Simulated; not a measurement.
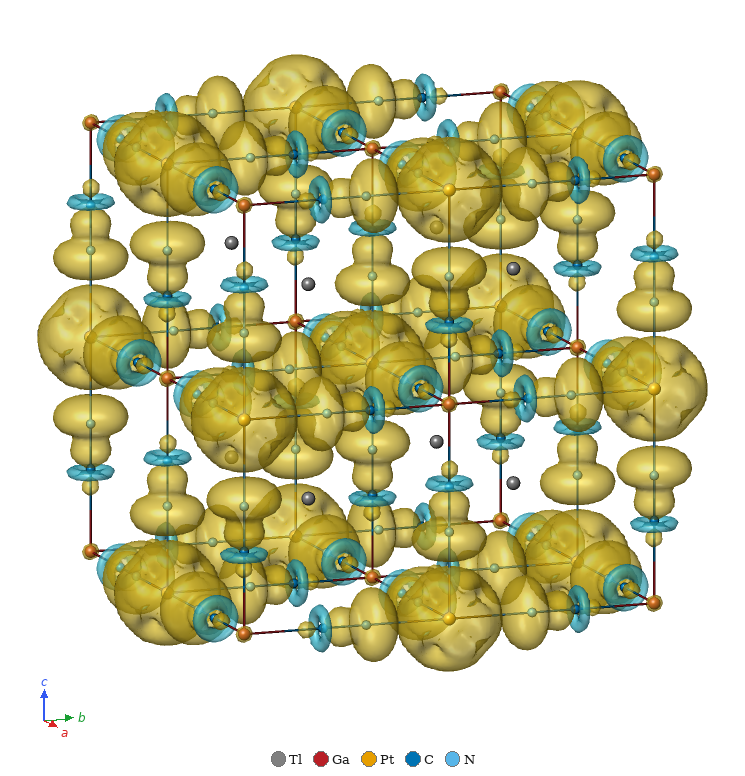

Figure. Tl$_{2}$GaPtC$_{6}$N$_{6}$. Isosurfaces of the magnetisation density (up minus down) at +0.006 (yellow) and −0.006 e/Å³ (cyan), seen slightly off an axis. Sticks mark near contacts.

Space group Fm-3m; a structure generated by program, which may or may not match a known phase; spin-polarised.

The calculation used an electronic-structure code, DFT PBE, scalar-relativistic, plane waves, PAW.

Core electrons are frozen (PAW), and the valence fields are smoothed inside the atomic spheres.

Describe the spin distribution.

The largest spin moments sit on Pt: +1.1 μB (×4) in one cell of 64 atoms: parallel main moments, as they must be, since the calculation's own cell holds one magnetic site. The cell of the calculation (16 atoms) carries 1.7 μB of net spin moment.

Run time: the run behind this (16 atoms in its input, 3 SCF iterations) took 7.1 min of wall time on one thread of Intel Xeon at 2.5 GHz (Skylake/Cascade Lake), with a peak memory of 2 GiB. The host was shared with other jobs. The program was a development build.
